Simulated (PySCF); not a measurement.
# C₂H₈ClPSi₂: NMR shifts at several levels of theory, part 2 of 2

PySCF 2.14.0. Atoms count from 0. The steps go on from the part before.

## Step 5: Nuclear shieldings: BHandHLYP/pcSseg-1

The job: settings as JSON, then the geometry in Å.

```
{"job": {"kind": "nmr", "xc": "BHandHLYP", "basis": "pcSseg-1", "pop": false}, "charge": 0, "multiplicity": 1}
Cl    -1.002404    -6.262772    -4.584584
Si    -1.000104    -4.783412    -3.130983
C     -2.433269    -3.593574    -3.451748
C     -2.131986    -2.227503    -2.823285
Si    -0.398617    -1.679184    -3.366873
P      0.900238    -3.545210    -3.227697
H     -1.106416    -5.468066    -1.809978
H     -2.530499    -3.506260    -4.548493
H     -3.379923    -4.028358    -3.089476
H     -2.138757    -2.294038    -1.720975
H     -2.890178    -1.473984    -3.095651
H      0.166556    -0.572340    -2.538324
H     -0.426844    -1.254637    -4.800151
H      0.981067    -3.475494    -1.800527
```

Level: GIAO BHandHLYP/pcSseg-1 NMR shielding, non-relativistic, gas phase.

The program printed:

```text
coarse grid: 13632 points
cycle   1  E = -1461.4501515343  dE =  4.609e-01  |g| = 3.626e-01  |ddm| = 3.355e+00
cycle   2  E = -1461.4721910412  dE = -2.204e-02  |g| = 2.776e-01  |ddm| = 7.457e-01
cycle   3  E = -1461.4919909856  dE = -1.980e-02  |g| = 3.219e-02  |ddm| = 3.552e-01
cycle   4  E = -1461.4922952471  dE = -3.043e-04  |g| = 9.716e-03  |ddm| = 5.421e-02
cycle   5  E = -1461.4923252442  dE = -3.000e-05  |g| = 3.610e-03  |ddm| = 1.927e-02
cycle   6  E = -1461.4923288461  dE = -3.602e-06  |g| = 5.887e-04  |ddm| = 5.181e-03
final grid: 112920 points
cycle   7  E = -1461.5131858090  dE = -7.787e-06  |g| = 2.019e-03  |ddm| = 9.993e-03
cycle   8  E = -1461.5131860002  dE = -1.912e-07  |g| = 1.778e-03  |ddm| = 3.967e-03
cycle   9  E = -1461.5131867853  dE = -7.851e-07  |g| = 1.838e-04  |ddm| = 1.909e-03
cycle  10  E = -1461.5131867934  dE = -8.078e-09  |g| = 6.158e-05  |ddm| = 2.929e-04
cycle  11  E = -1461.5131867944  dE = -1.037e-09  |g| = 1.169e-05  |ddm| = 1.030e-04
cycle  12  E = -1461.5131867945  dE = -3.911e-11  |g| = 1.790e-06  |ddm| = 1.847e-05
converged SCF energy = -1461.5131867945

GIAO shielding tensors (ppm)
atom      isotropic    diamagn.    paramagn.     s11        s22        s33       span
  0 Cl     956.366    1142.211    -185.845    916.445    954.881    997.772     81.327
  1 Si     315.380     873.114    -557.734    230.102    346.030    370.008    139.906
  2 C      167.765     246.425     -78.660    151.826    168.989    182.478     30.652
  3 C      175.045     258.728     -83.683    164.427    175.085    185.623     21.195
  4 Si     379.120     881.521    -502.401    303.753    394.811    438.797    135.045
  5 P      624.589     969.398    -344.809    562.486    624.030    687.250    124.765
  6 H       26.131      26.924      -0.793     22.137     24.693     31.562      9.424
  7 H       30.931      24.218       6.713     26.290     29.585     36.920     10.630
  8 H       29.871      24.564       5.307     24.281     28.289     37.042     12.761
  9 H       31.277      38.451      -7.174     26.851     28.323     38.658     11.807
 10 H       30.222      33.949      -3.727     24.612     27.364     38.690     14.078
 11 H       27.012      31.652      -4.641     23.066     24.563     33.406     10.340
 12 H       27.415      30.769      -3.353     23.515     25.055     33.676     10.162
 13 H       30.918      33.626      -2.708     25.777     26.664     40.314     14.538
```

Run time: 29 s. Hardware: 1 thread, shared host.

In short: δ C2 16.2, C3 8.9, Cl0 -15, Si1 43.0, H6 5.31, H11 4.43 ppm.

## Step 6: Shielding tensors: CAM-B3LYP/pcSseg-1

The job, as its differences from that of step 5:

```diff
@@ -1,2 +1,2 @@
-{"job": {"kind": "nmr", "xc": "BHandHLYP", "basis": "pcSseg-1", "pop": false}, "charge": 0, "multiplicity": 1}
+{"job": {"kind": "nmr", "xc": "CAM-B3LYP", "basis": "pcSseg-1", "pop": false}, "charge": 0, "multiplicity": 1}
 Cl    -1.002404    -6.262772    -4.584584
```

Level: GIAO CAM-B3LYP/pcSseg-1 NMR shielding, non-relativistic, gas phase.

The program printed:

```text
coarse grid: 13632 points
cycle   1  E = -1461.4845507168  dE =  4.508e-01  |g| = 3.862e-01  |ddm| = 3.372e+00
cycle   2  E = -1461.5030608686  dE = -1.851e-02  |g| = 3.327e-01  |ddm| = 8.121e-01
cycle   3  E = -1461.5299600698  dE = -2.690e-02  |g| = 2.712e-02  |ddm| = 3.772e-01
cycle   4  E = -1461.5301676299  dE = -2.076e-04  |g| = 1.180e-02  |ddm| = 5.474e-02
cycle   5  E = -1461.5302098175  dE = -4.219e-05  |g| = 4.943e-03  |ddm| = 2.175e-02
cycle   6  E = -1461.5302161688  dE = -6.351e-06  |g| = 7.889e-04  |ddm| = 6.494e-03
final grid: 112920 points
cycle   7  E = -1461.5624201835  dE = -1.204e-05  |g| = 2.311e-03  |ddm| = 1.071e-02
cycle   8  E = -1461.5624203209  dE = -1.374e-07  |g| = 2.142e-03  |ddm| = 4.164e-03
cycle   9  E = -1461.5624214379  dE = -1.117e-06  |g| = 2.319e-04  |ddm| = 2.080e-03
cycle  10  E = -1461.5624214497  dE = -1.178e-08  |g| = 7.372e-05  |ddm| = 3.300e-04
cycle  11  E = -1461.5624214511  dE = -1.355e-09  |g| = 1.567e-05  |ddm| = 1.188e-04
cycle  12  E = -1461.5624214512  dE = -7.185e-11  |g| = 2.670e-06  |ddm| = 2.752e-05
converged SCF energy = -1461.5624214512

GIAO shielding tensors (ppm)
atom      isotropic    diamagn.    paramagn.     s11        s22        s33       span
  0 Cl     941.731    1142.165    -200.433    900.293    940.623    984.279     83.986
  1 Si     297.204     873.914    -576.710    206.302    329.097    356.213    149.912
  2 C      165.181     246.361     -81.180    148.314    166.779    180.450     32.136
  3 C      173.066     258.533     -85.468    161.724    173.172    184.302     22.578
  4 Si     365.954     882.587    -516.633    286.109    382.375    429.379    143.270
  5 P      612.015     969.680    -357.666    550.152    614.822    671.071    120.919
  6 H       25.872      26.949      -1.077     21.923     24.498     31.193      9.270
  7 H       30.773      24.063       6.710     26.188     29.517     36.614     10.426
  8 H       29.728      24.533       5.195     24.248     28.252     36.683     12.435
  9 H       31.117      38.505      -7.387     26.703     28.276     38.373     11.670
 10 H       30.101      33.735      -3.633     24.559     27.348     38.397     13.838
 11 H       26.794      31.752      -4.957     22.885     24.418     33.079     10.194
 12 H       27.210      30.569      -3.359     23.317     24.913     33.402     10.085
 13 H       30.726      33.928      -3.202     25.646     26.575     39.958     14.312
```

Run time: 47 s. Hardware: 1 thread, shared host.

In short: δ C2 17.3, C3 9.4, Cl0 -3, Si1 46.2, H6 5.46, H11 4.53 ppm.

## Step 7: Shielding tensors: wB97X-D/pcSseg-1

The job, as its differences from that of step 6:

```diff
@@ -1,2 +1,2 @@
-{"job": {"kind": "nmr", "xc": "CAM-B3LYP", "basis": "pcSseg-1", "pop": false}, "charge": 0, "multiplicity": 1}
+{"job": {"kind": "nmr", "xc": "wB97X-D", "basis": "pcSseg-1", "pop": false}, "charge": 0, "multiplicity": 1}
 Cl    -1.002404    -6.262772    -4.584584
```

Level: GIAO wB97X-D/pcSseg-1 NMR shielding, non-relativistic, gas phase.

The program printed:

```text
coarse grid: 13632 points
cycle   1  E = -1461.4508898550  dE =  4.709e-01  |g| = 3.622e-01  |ddm| = 3.371e+00
cycle   2  E = -1461.4762581998  dE = -2.537e-02  |g| = 2.709e-01  |ddm| = 7.719e-01
cycle   3  E = -1461.4941581039  dE = -1.790e-02  |g| = 2.602e-02  |ddm| = 3.203e-01
cycle   4  E = -1461.4943994108  dE = -2.413e-04  |g| = 8.045e-03  |ddm| = 5.506e-02
cycle   5  E = -1461.4944270003  dE = -2.759e-05  |g| = 3.439e-03  |ddm| = 1.989e-02
cycle   6  E = -1461.4944308957  dE = -3.895e-06  |g| = 6.791e-04  |ddm| = 6.378e-03
final grid: 112920 points
cycle   7  E = -1461.5416094961  dE = -1.378e-04  |g| = 5.510e-03  |ddm| = 3.528e-02
cycle   8  E = -1461.5416144351  dE = -4.939e-06  |g| = 3.991e-03  |ddm| = 1.198e-02
cycle   9  E = -1461.5416177858  dE = -3.351e-06  |g| = 5.114e-04  |ddm| = 4.117e-03
cycle  10  E = -1461.5416178669  dE = -8.115e-08  |g| = 2.549e-04  |ddm| = 1.012e-03
cycle  11  E = -1461.5416178865  dE = -1.958e-08  |g| = 6.447e-05  |ddm| = 4.308e-04
cycle  12  E = -1461.5416178882  dE = -1.685e-09  |g| = 1.208e-05  |ddm| = 1.461e-04
cycle  13  E = -1461.5416178883  dE = -1.273e-10  |g| = 5.142e-06  |ddm| = 5.363e-05
converged SCF energy = -1461.5416178883

GIAO shielding tensors (ppm)
atom      isotropic    diamagn.    paramagn.     s11        s22        s33       span
  0 Cl     944.687    1142.094    -197.407    903.243    944.607    986.211     82.968
  1 Si     307.899     873.979    -566.079    218.090    338.544    367.065    148.975
  2 C      167.759     247.897     -80.138    151.133    169.261    182.884     31.751
  3 C      175.314     259.320     -84.006    163.687    175.210    187.045     23.358
  4 Si     374.894     882.638    -507.744    295.502    391.333    437.847    142.344
  5 P      624.749     969.670    -344.921    563.727    626.864    683.656    119.929
  6 H       25.854      26.709      -0.854     21.911     24.442     31.209      9.298
  7 H       30.801      24.276       6.524     26.168     29.484     36.750     10.582
  8 H       29.795      24.649       5.145     24.221     28.233     36.930     12.709
  9 H       31.166      38.476      -7.310     26.709     28.259     38.530     11.821
 10 H       30.169      33.930      -3.760     24.557     27.322     38.630     14.073
 11 H       26.774      31.524      -4.750     22.792     24.373     33.157     10.365
 12 H       27.170      30.653      -3.482     23.230     24.848     33.434     10.204
 13 H       30.697      33.466      -2.769     25.553     26.427     40.111     14.558
```

Wall time 45 s (1 thread, shared host).

This run: δ C2 16.8, C3 9.2, Cl0 -5, Si1 45.0, H6 5.53, H11 4.61 ppm.

## Step 8: Nuclear shieldings: LC-wPBE/pcSseg-1

The job, as its differences from that of step 7:

```diff
@@ -1,2 +1,2 @@
-{"job": {"kind": "nmr", "xc": "wB97X-D", "basis": "pcSseg-1", "pop": false}, "charge": 0, "multiplicity": 1}
+{"job": {"kind": "nmr", "xc": "LC-wPBE", "basis": "pcSseg-1", "pop": false}, "charge": 0, "multiplicity": 1}
 Cl    -1.002404    -6.262772    -4.584584
```

Level: GIAO LC-wPBE/pcSseg-1 NMR shielding, non-relativistic, gas phase.

The program printed:

```text
coarse grid: 13632 points
cycle   1  E = -1461.0112164106  dE =  5.366e-01  |g| = 3.835e-01  |ddm| = 3.378e+00
cycle   2  E = -1461.0499218785  dE = -3.871e-02  |g| = 2.372e-01  |ddm| = 7.527e-01
cycle   3  E = -1461.0630669409  dE = -1.315e-02  |g| = 3.614e-02  |ddm| = 2.973e-01
cycle   4  E = -1461.0635720884  dE = -5.051e-04  |g| = 9.488e-03  |ddm| = 7.445e-02
cycle   5  E = -1461.0636184867  dE = -4.640e-05  |g| = 2.953e-03  |ddm| = 2.543e-02
cycle   6  E = -1461.0636202233  dE = -1.737e-06  |g| = 1.107e-03  |ddm| = 6.947e-03
final grid: 112920 points
cycle   7  E = -1461.1238661819  dE = -5.448e-05  |g| = 6.987e-03  |ddm| = 2.748e-02
cycle   8  E = -1461.1238689897  dE = -2.808e-06  |g| = 4.028e-03  |ddm| = 6.694e-03
cycle   9  E = -1461.1238718077  dE = -2.818e-06  |g| = 6.038e-04  |ddm| = 3.326e-03
cycle  10  E = -1461.1238719036  dE = -9.588e-08  |g| = 1.274e-04  |ddm| = 6.723e-04
cycle  11  E = -1461.1238719117  dE = -8.150e-09  |g| = 3.135e-05  |ddm| = 3.336e-04
cycle  12  E = -1461.1238719124  dE = -7.035e-10  |g| = 1.165e-05  |ddm| = 1.149e-04
converged SCF energy = -1461.1238719124

GIAO shielding tensors (ppm)
atom      isotropic    diamagn.    paramagn.     s11        s22        s33       span
  0 Cl     962.356    1142.028    -179.672    923.085    965.815    998.167     75.081
  1 Si     316.234     873.607    -557.374    230.230    343.759    374.711    144.481
  2 C      173.982     248.154     -74.172    158.075    175.571    188.301     30.226
  3 C      181.641     259.461     -77.820    170.485    181.144    193.293     22.808
  4 Si     382.831     882.489    -499.659    305.958    397.204    445.331    139.373
  5 P      640.210     969.878    -329.668    579.010    639.623    701.996    122.986
  6 H       25.973      26.413      -0.440     22.029     24.488     31.401      9.372
  7 H       30.760      24.329       6.431     25.972     29.321     36.987     11.015
  8 H       29.842      24.586       5.255     24.049     28.112     37.364     13.314
  9 H       31.156      38.260      -7.104     26.583     28.115     38.770     12.187
 10 H       30.223      34.004      -3.781     24.428     27.205     39.036     14.608
 11 H       26.838      31.250      -4.411     22.814     24.360     33.340     10.526
 12 H       27.173      30.672      -3.498     23.215     24.773     33.533     10.318
 13 H       30.631      33.434      -2.802     25.419     26.250     40.226     14.807
```

It took 56 s on 1 thread, shared host.

In short: δ C2 14.6, C3 6.9, Cl0 -15, Si1 42.3, H6 5.35, H11 4.49 ppm.

## Step 9: Run by run: NMR shifts

Shifts (ppm) of some atoms, chosen among heavy atoms and hydrogens apart, with basis size and wall time:

| run | C3 | H6 | H12 | Cl0 | Si1 | Si4 | P5 | functions | time |
| --- | --- | --- | --- | --- | --- | --- | --- | --- | --- |
| WP04/pcSseg-1 | 12.2 | 4.97 | 3.60 | -29 | 47.4 | -14.1 | -272.4 | 170 | 29 s |
| B97-2/pcSseg-1 | 10.6 | 5.57 | 4.15 | -5 | 44.6 | -20.3 | -309.1 | 170 | 29 s |
| BHandHLYP/pcSseg-1 | 8.9 | 5.31 | 4.03 | -15 | 43.0 | -20.7 | -307.4 | 170 | 29 s |
| CAM-B3LYP/pcSseg-1 | 9.4 | 5.46 | 4.12 | -3 | 46.2 | -22.5 | -312.8 | 170 | 47 s |
| wB97X-D/pcSseg-1 | 9.2 | 5.53 | 4.21 | -5 | 45.0 | -22.0 | -317.6 | 170 | 45 s |
| LC-wPBE/pcSseg-1 | 6.9 | 5.35 | 4.15 | -15 | 42.3 | -24.3 | -332.2 | 170 | 56 s |

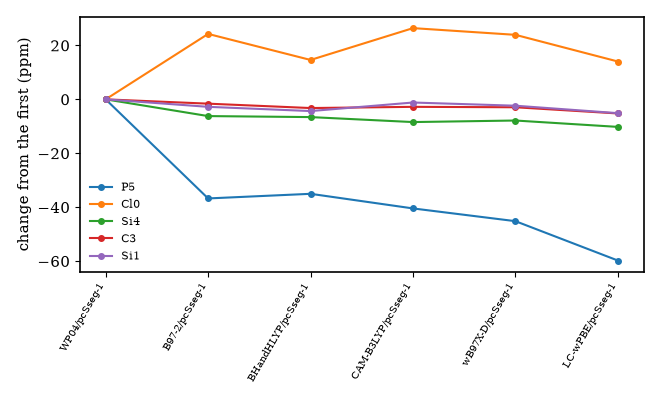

How five of the tabulated atoms move from run to run.

## Step 10: Outcome

The summary covers parts 1 to 2.

| quantity | value |
| --- | --- |
| point group | C1 |
| rotational constants (main isotopes) | 2.49, 1.02, 0.81 GHz |
| ¹³C shifts against TMS (WP04/pcSseg-1) | 18.5, 12.2 ppm |
| ¹H shifts against TMS (WP04/pcSseg-1) | 4.97, 4.02, 3.60, 1.55, 1.24, 0.64, 0.34, 0.29 ppm |
| ³⁵Cl shifts against HCl (WP04/pcSseg-1) | -29 ppm |
| ²⁹Si shifts against TMS (WP04/pcSseg-1) | 47.4, -14.1 ppm |
| ³¹P shifts against H3PO4 (WP04/pcSseg-1) | -272.4 ppm |
| range of the shift of P5 | -332.2 to -272.4 ppm |

What this shows: Single values in the summary come from the first run of each kind that ended normally (WP04/pcSseg-1), which need not be the best level. The optimisation took 12 steps and gained 0.141 eV; among the close pairs (by a distance rule), Cl0–Si1 changed most, from 2.018 to 2.074 Å. At WP04/pcSseg-1: Shielding is most anisotropic at Si1 (span 141 ppm, paramagnetic term -585 ppm). Across the 6 runs the shift of P5 moves most, between -332.2 (LC-wPBE/pcSseg-1) and -272.4 ppm (WP04/pcSseg-1).
